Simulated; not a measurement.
# Layer-resolved density of states of Ba/Ru(0001)

The density of states of Ba/Ru(0001), projected onto the atoms of each layer (RPBE, 7 × 7 k-points in the plane). Symbols along the top name the layers, the dashed line is the Fermi level. The brightest or darkest 1 % of values share one colour.

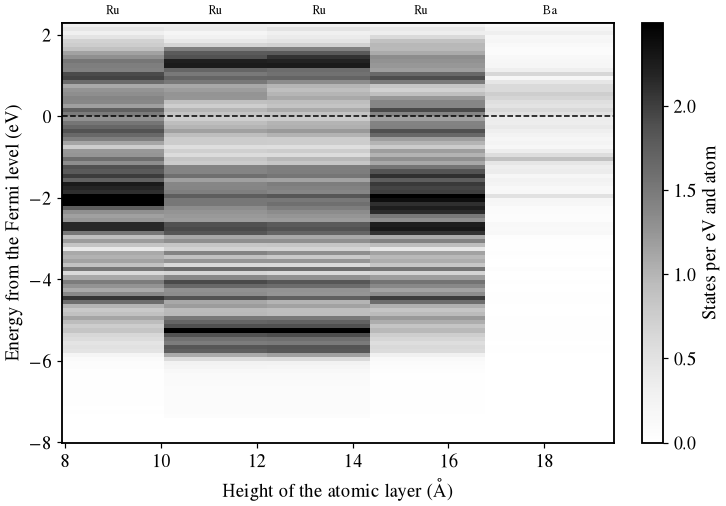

The filled Ba states in this window gather around −1.2 eV: 56 % of them lie within 0.75 eV of it. Within 1 eV of the Fermi level the Ru layer at 9.0 Å has the most states, 1.41 per eV and atom, and the Ba layer at 18.1 Å (one atom a cell, where full layers have four) the fewest, 0.43. There is one Ba atom to 25.3 Å² of surface. Ba sits on the upper face alone, in fcc hollows; whether it would rather sit elsewhere isn't told here. The lower face is bare. Only some of the empty bands were computed, so the map stops below the last of them and may lack states near its top.

Measured cost: 8.1 min on 4 threads of Arm Neoverse N1, shared host (relaxation of atoms and DOS, RPBE, BaRu16, 17 atoms, k-mesh 7×7×1, cutoff 420 eV).
